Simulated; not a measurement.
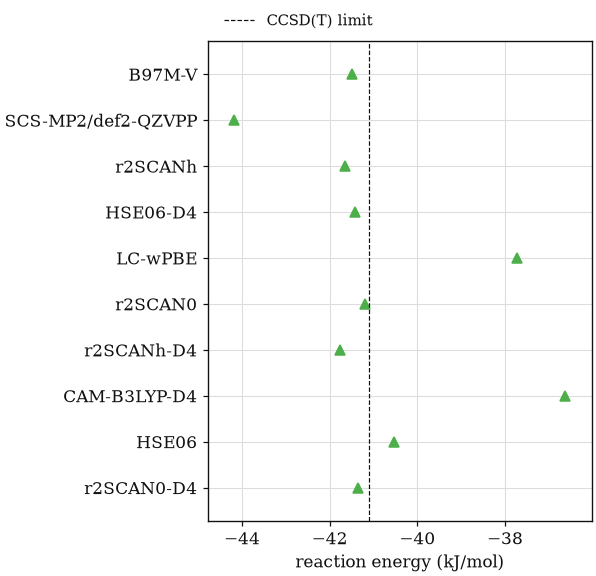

Electronic reaction energy of CH₅BClNO (NCB(O)Cl) + BH₃S (BS) → B₂H₃SOCl (BSB(O)Cl) + CH₅N (CN) (SMILES in brackets) at several levels (functionals in def2-TZVPP unless a basis is named), isolated molecules at PBE0-D4 triple-zeta geometries, minima by their frequencies, no zero-point or thermal terms. The line is frozen-core CCSD(T) at the basis limit (MP2 extrapolated from triple and quadruple zeta, plus CCSD(T) less MP2 in a smaller set). No dispersion term is added to r2SCANh, LC-wPBE, r2SCAN0 and HSE06. The distance of SCS-MP2/def2-QZVPP to the limit includes basis error.

Which level comes closest to the line (CCSD(T) limit), and which misses most?

Closest r2SCAN0 (−41.2 kJ/mol), against −41.1 kJ/mol; farthest CAM-B3LYP-D4 (−36.6 kJ/mol).

What range do the values span, the line included?

From −44.2 kJ/mol (SCS-MP2/def2-QZVPP) to −36.6 kJ/mol (CAM-B3LYP-D4).

Caveats: one conformer of each flexible molecule.
